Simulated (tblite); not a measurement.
# Geometry relaxation, with input and output: C6H13FSi

System: C6H13FSi, SMILES FC[C@H]1CCC[SiH2]C1.
Method: GFN2-xTB geometry optimisation, gas phase (tblite 0.8.0).

It belongs to a series of runs on one base structure; here: H on C replaced by CH2F.

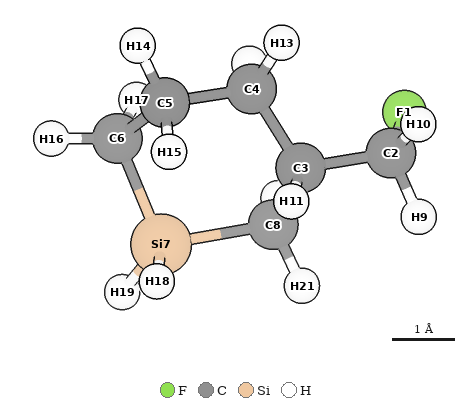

Figure 1. The structure as given in the input (ball-and-stick view, seen at a tilt; atoms are numbered from 1 in the order of the input).

### The input
```
{"job": {"kind": "relax", "xc": "GFN2-xTB", "basis": "xTB"}, "charge": 0, "multiplicity": 1}
F      2.507700    -0.004900    -1.614800
C      2.388900    -0.400200    -0.318900
C      0.964300    -0.271700     0.170900
C      0.440800     1.154000     0.084000
C     -0.873500     1.339500     0.839800
C     -1.951600     0.743500    -0.059700
Si    -1.615900    -1.107300     0.020200
C      0.151100    -1.254500    -0.631300
H      2.621700    -1.512400    -0.234200
H      3.076900     0.108000     0.373900
H      0.896200    -0.598800     1.242900
H      0.288500     1.383600    -0.990400
H      1.180500     1.889800     0.502100
H     -1.053900     2.397600     1.091400
H     -0.815000     0.679300     1.717700
H     -2.961800     1.008300     0.271400
H     -1.699500     1.130700    -1.087100
H     -1.542600    -1.442700     1.458600
H     -2.569900    -1.895100    -0.719600
H      0.124300    -1.028800    -1.709700
H      0.434100    -2.301100    -0.407600
```

The first line tells a small driver script what to run in tblite; the rest is the geometry in Å.

Machine: 1 CPU thread, shared host.

Launch command:
```bash
OMP_NUM_THREADS=1 python <driver script> task.json out
```

### Log
```
step      E/eV     max force
  0    -705.31654    1.968
  1    -705.50585    0.865
  2    -705.62891    0.697
  3    -705.70769    0.598
  4    -705.75872    0.370
  5    -705.78372    0.359
  6    -705.81656    0.335
  7    -705.83994    0.339
  8    -705.85877    0.303
  9    -705.87565    0.273
 10    -705.89550    0.354
 11    -705.91592    0.318
 12    -705.93110    0.231
 13    -705.94046    0.200
 14    -705.94945    0.209
 15    -705.95919    0.228
 16    -705.96641    0.188
 17    -705.97064    0.153
 18    -705.97371    0.123
 19    -705.97694    0.164
 20    -705.98000    0.126
 21    -705.98223    0.108
 22    -705.98391    0.091
 23    -705.98566    0.111
 24    -705.98753    0.123
 25    -705.98902    0.095
 26    -705.98997    0.066
 27    -705.99065    0.063
 28    -705.99128    0.052
 29    -705.99187    0.059
 30    -705.99238    0.053
 31    -705.99285    0.058
 32    -705.99332    0.060
 33    -705.99381    0.049
 34    -705.99428    0.051
 35    -705.99468    0.051
 36    -705.99501    0.039
 37    -705.99534    0.040
 38    -705.99571    0.042
 39    -705.99610    0.056
 40    -705.99645    0.045
 41    -705.99672    0.032
 42    -705.99698    0.035
 43    -705.99727    0.042
 44    -705.99761    0.051
 45    -705.99799    0.047
 46    -705.99838    0.048
 47    -705.99881    0.039
 48    -705.99928    0.056
 49    -705.99974    0.052
 50    -706.00013    0.037
 51    -706.00046    0.033
 52    -706.00075    0.039
 53    -706.00094    0.028
 54    -706.00104    0.019
 55    -706.00110    0.021
 56    -706.00118    0.023
 57    -706.00128    0.030
 58    -706.00138    0.023
 59    -706.00145    0.017
 60    -706.00150    0.015
 61    -706.00155    0.019
 62    -706.00159    0.016
 63    -706.00162    0.013
 64    -706.00165    0.011
 65    -706.00166    0.012
 66    -706.00168    0.011
 67    -706.00169    0.006
```

### Trajectory as extended XYZ (Å, eV, eV/Å), 5 of the 68 frames kept, from step=0 to step=67
```
21
Properties=species:S:1:pos:R:3:forces:R:3 step=0 energy=-705.31654
F     2.5077   -0.0049   -1.6148    0.3210   0.1090   0.1880
C     2.3889   -0.4002   -0.3189    0.3830  -1.4740   1.2460
C     0.9643   -0.2717    0.1709    0.0030  -0.1330   0.6290
C     0.4408    1.1540    0.0840    0.5430   1.0410  -0.0440
C    -0.8735    1.3395    0.8398    0.0770  -0.4830  -0.2500
C    -1.9516    0.7435   -0.0597    0.1310   0.4850  -0.5920
Si   -1.6159   -1.1073    0.0202   -0.3530  -0.0870   0.1930
C     0.1511   -1.2545   -0.6313   -1.5270  -0.5770  -0.0140
H     2.6217   -1.5124   -0.2342    0.1490   1.0290  -0.4950
H     3.0769    0.1080    0.3739    0.1570   0.3410  -0.6710
H     0.8962   -0.5988    1.2429    0.4620   0.2450  -0.6680
H     0.2885    1.3836   -0.9904    0.2440   0.1460   0.5400
H     1.1805    1.8898    0.5021   -0.3090  -0.7410  -0.4190
H    -1.0539    2.3976    1.0914    0.0730  -0.4960   0.0070
H    -0.8150    0.6793    1.7177   -0.0380   0.9340   0.2960
H    -2.9618    1.0083    0.2714    0.2700   0.1270  -0.3520
H    -1.6995    1.1307   -1.0871   -1.0480  -0.2620   0.8330
H    -1.5426   -1.4427    1.4586   -0.2220  -0.2140  -0.1270
H    -2.5699   -1.8951   -0.7196   -0.2550  -0.2700  -0.1710
H     0.1243   -1.0288   -1.7097    0.5460  -0.3120   0.4490
H     0.4341   -2.3011   -0.4076    0.3940   0.5920  -0.5770
21
Properties=species:S:1:pos:R:3:forces:R:3 step=17 energy=-705.97064
F     2.5712    0.0165   -1.5892   -0.0470  -0.0140  -0.0160
C     2.4427   -0.4217   -0.2922   -0.0260   0.0070  -0.0030
C     0.9927   -0.3193    0.1939    0.0000   0.0030  -0.0030
C     0.5075    1.1313    0.0995    0.0050   0.0010   0.0730
C    -0.8480    1.3667    0.7639   -0.0100   0.0280  -0.0370
C    -1.9923    0.7200   -0.0144   -0.0030  -0.0240   0.0390
Si   -1.7179   -1.1554    0.0182    0.0230  -0.0440  -0.0060
C     0.0829   -1.2712   -0.5848    0.0290  -0.0580  -0.0100
H     2.7972   -1.4598   -0.2807   -0.0250   0.0510   0.0150
H     3.1100    0.2079    0.3093   -0.0270  -0.0380  -0.0110
H     1.0150   -0.6200    1.2495   -0.0580   0.0200  -0.0310
H     0.4503    1.4274   -0.9543    0.0480  -0.0440   0.1380
H     1.2437    1.7699    0.5951    0.0390   0.0370  -0.0730
H    -1.0147    2.4453    0.8356    0.0050   0.0000   0.0170
H    -0.8358    0.9613    1.7819    0.0530   0.1030  -0.0640
H    -2.9412    1.0090    0.4369   -0.0220  -0.0120  -0.0480
H    -1.9873    1.0984   -1.0398   -0.0620   0.0000   0.0880
H    -1.8388   -1.6496    1.3974    0.0580   0.0090   0.0450
H    -2.6549   -1.9328   -0.7909    0.0090   0.0350  -0.1420
H     0.1455   -1.0196   -1.6453   -0.0190   0.0200   0.0040
H     0.4634   -2.2873   -0.4899    0.0290  -0.0760   0.0270
21
Properties=species:S:1:pos:R:3:forces:R:3 step=34 energy=-705.99428
F     2.5191   -0.0036   -1.5954    0.0180  -0.0160   0.0160
C     2.4273   -0.4247   -0.2888    0.0000  -0.0010   0.0070
C     0.9839   -0.3292    0.2106    0.0210   0.0290   0.0000
C     0.5119    1.1250    0.1079   -0.0130   0.0040  -0.0020
C    -0.8436    1.3977    0.7549    0.0030   0.0100   0.0080
C    -1.9961    0.7062    0.0286    0.0040   0.0310   0.0160
Si   -1.7081   -1.1691    0.0068    0.0090   0.0340  -0.0140
C     0.0933   -1.2902   -0.5788    0.0370   0.0210   0.0290
H     2.7907   -1.4579   -0.2708    0.0010   0.0010   0.0060
H     3.1006    0.2166    0.2913   -0.0070  -0.0060  -0.0120
H     0.9947   -0.6239    1.2670    0.0000  -0.0130  -0.0250
H     0.4674    1.4063   -0.9470    0.0180  -0.0010   0.0080
H     1.2588    1.7610    0.5933   -0.0110   0.0080  -0.0440
H    -1.0095    2.4794    0.7558   -0.0020  -0.0070   0.0100
H    -0.8201    1.0715    1.7982    0.0080  -0.0100  -0.0100
H    -2.9352    0.9752    0.5121   -0.0160  -0.0270   0.0010
H    -2.0499    1.0897   -0.9923   -0.0090   0.0010   0.0130
H    -1.8321   -1.7108    1.3680   -0.0090  -0.0190  -0.0130
H    -2.6112   -1.8632   -0.9112   -0.0320  -0.0180  -0.0150
H     0.1673   -1.0347   -1.6381   -0.0100  -0.0190   0.0250
H     0.4817   -2.3044   -0.4725   -0.0090  -0.0020  -0.0040
21
Properties=species:S:1:pos:R:3:forces:R:3 step=50 energy=-706.00013
F     2.5458   -0.0545   -1.5935    0.0170   0.0030   0.0110
C     2.4363   -0.4292   -0.2750   -0.0040  -0.0080   0.0180
C     0.9889   -0.3117    0.2072   -0.0010  -0.0070   0.0220
C     0.5040    1.1346    0.0749    0.0080   0.0170  -0.0070
C    -0.8350    1.4026    0.7595    0.0020  -0.0110  -0.0090
C    -2.0039    0.7097    0.0613   -0.0160   0.0210   0.0070
Si   -1.7102   -1.1632   -0.0257    0.0030   0.0210   0.0050
C     0.1044   -1.2885   -0.5664    0.0010  -0.0280  -0.0220
H     2.7904   -1.4649   -0.2161   -0.0040   0.0220  -0.0070
H     3.1095    0.2232    0.2926   -0.0140   0.0140  -0.0200
H     0.9927   -0.5853    1.2680   -0.0040  -0.0210   0.0300
H     0.4288    1.3830   -0.9858   -0.0070   0.0200  -0.0050
H     1.2564    1.7928    0.5188    0.0070   0.0130  -0.0210
H    -1.0104    2.4830    0.7730    0.0240  -0.0220   0.0070
H    -0.7767    1.0677    1.7989   -0.0130   0.0030  -0.0110
H    -2.9289    0.9427    0.5884   -0.0130   0.0100   0.0200
H    -2.1102    1.1245   -0.9433    0.0140  -0.0190   0.0090
H    -1.8624   -1.7722    1.3037   -0.0180   0.0060   0.0080
H    -2.6104   -1.8096   -0.9839    0.0090  -0.0090  -0.0060
H     0.1971   -1.0669   -1.6303    0.0020   0.0100  -0.0280
H     0.4849   -2.3008   -0.4268    0.0070  -0.0360   0.0010
21
Properties=species:S:1:pos:R:3:forces:R:3 step=67 energy=-706.00169
F     2.5562   -0.0641   -1.5879   -0.0030   0.0020  -0.0030
C     2.4382   -0.4258   -0.2664    0.0060  -0.0020   0.0000
C     0.9876   -0.3134    0.2053    0.0030   0.0000   0.0010
C     0.5006    1.1317    0.0611   -0.0020   0.0020  -0.0010
C    -0.8286    1.4010    0.7628   -0.0020  -0.0010   0.0000
C    -2.0067    0.7136    0.0748    0.0010   0.0030  -0.0010
Si   -1.7105   -1.1588   -0.0335   -0.0040   0.0030   0.0020
C     0.1067   -1.2947   -0.5683   -0.0020  -0.0040  -0.0010
H     2.8018   -1.4566   -0.1946    0.0010   0.0000   0.0030
H     3.1003    0.2414    0.2964    0.0000   0.0020   0.0030
H     0.9851   -0.5833    1.2680    0.0020   0.0000   0.0010
H     0.4066    1.3690   -1.0008    0.0020   0.0000  -0.0010
H     1.2588    1.7984    0.4822   -0.0030  -0.0020  -0.0020
H    -0.9988    2.4815    0.7844    0.0020  -0.0030  -0.0010
H    -0.7610    1.0611    1.7997   -0.0020   0.0010   0.0000
H    -2.9251    0.9424    0.6165    0.0030  -0.0010  -0.0020
H    -2.1240    1.1343   -0.9258    0.0000  -0.0010   0.0040
H    -1.8867   -1.7748    1.2901    0.0020   0.0000  -0.0010
H    -2.5967   -1.7990   -1.0093   -0.0040   0.0010  -0.0010
H     0.2041   -1.0787   -1.6336    0.0010   0.0040  -0.0010
H     0.4834   -2.3082   -0.4213    0.0010  -0.0050   0.0010
```

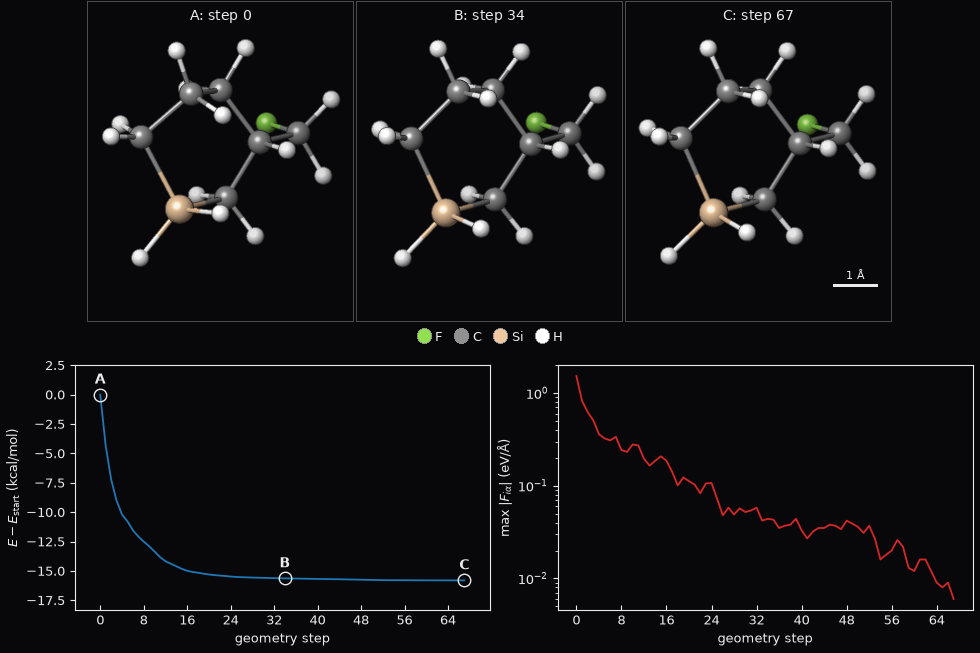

Figure 2. Frames of the relaxation (ball-and-stick view, seen at a tilt) above the curves, on which the letters mark them (steps are counted from 0).

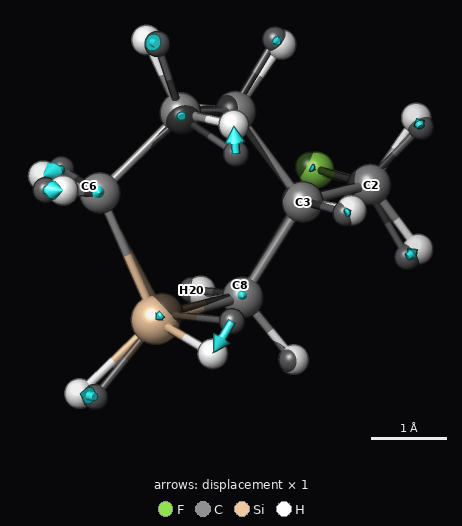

Figure 3. Start (faint) and end (solid) with the displacements as teal arrows, at true length (ball-and-stick view, seen at a tilt). The two geometries are laid on each other by the best rigid fit. Over 67 geometry steps the energy falls by 15.8 kcal/mol. Largest force component: 1.5 eV/Å at the start, 0.006 eV/Å at the end. The atom that moves furthest after the best rigid fit is H18 (0.51 Å). Largest moves by element: H 0.51 Å, C 0.15 Å, Si 0.12 Å, F 0.08 Å. Among the contacts that change: C2–H9 1.139 → 1.095 Å, C6–H17 1.127 → 1.092 Å, C4–H13 1.124 → 1.094 Å, C3–H11 1.123 → 1.096 Å. Among the angles that change: F1–C2–H10 114.3° → 106.4°, C4–C5–C6 105.6° → 112.6°, H16–C6–H17 113.5° → 106.5°. (Atoms are counted from 1 in the order of the input.)

### Results in brief

- outcome: converged
- total energy: −706.0017 eV
- peak memory: 0.18 GiB
